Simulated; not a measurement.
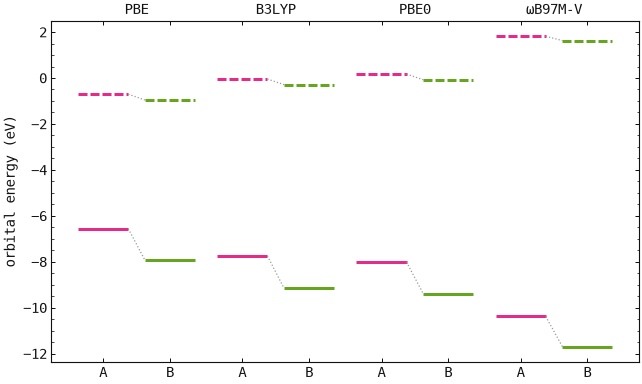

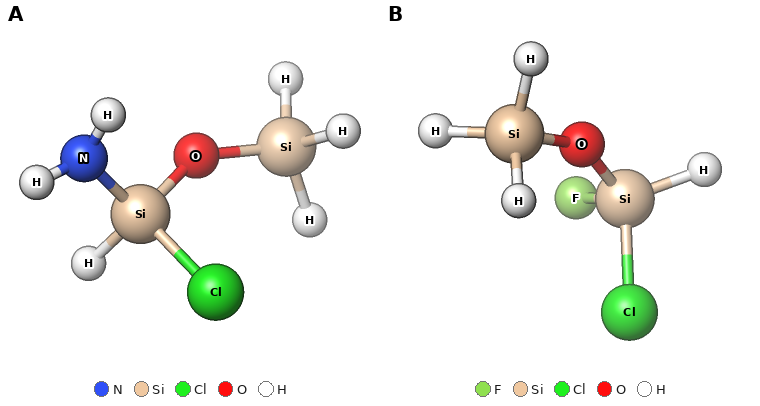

One change: A, Si₂NH₆OCl (SMILES N[Si@H](Cl)O[SiH3]), becomes B, Si₂H₄OClF (SMILES F[Si@H](Cl)O[SiH3]). NH₂ on Si is replaced by F. HOMO (solid) and LUMO (dashed) computed in def2-TZVPP at PBE0-D4/def2-TZVP geometries, both minima by their frequencies, gas phase. Empty levels above zero depend strongly on the basis.

### What does the change do to HOMO and LUMO?

PBE: the HOMO falls by 1.37 eV, the LUMO falls by 0.26 eV, and the separation goes from 5.86 to 6.97 eV. B3LYP: the HOMO falls by 1.41 eV, the LUMO falls by 0.25 eV, and the separation goes from 7.70 to 8.87 eV. PBE0: the HOMO falls by 1.38 eV, the LUMO falls by 0.25 eV, and the separation goes from 8.19 to 9.32 eV. ωB97M-V: the HOMO falls by 1.32 eV, the LUMO falls by 0.19 eV, and the separation goes from 12.20 to 13.32 eV.

### Do the functionals agree on the effect?

They agree on the direction for both levels; the HOMO shift lies between −1.41 and −1.32 eV and the LUMO shift between −0.26 and −0.19 eV, while the separations themselves differ by up to 6.4 eV between functionals.

Caveats: one conformer of each flexible molecule.
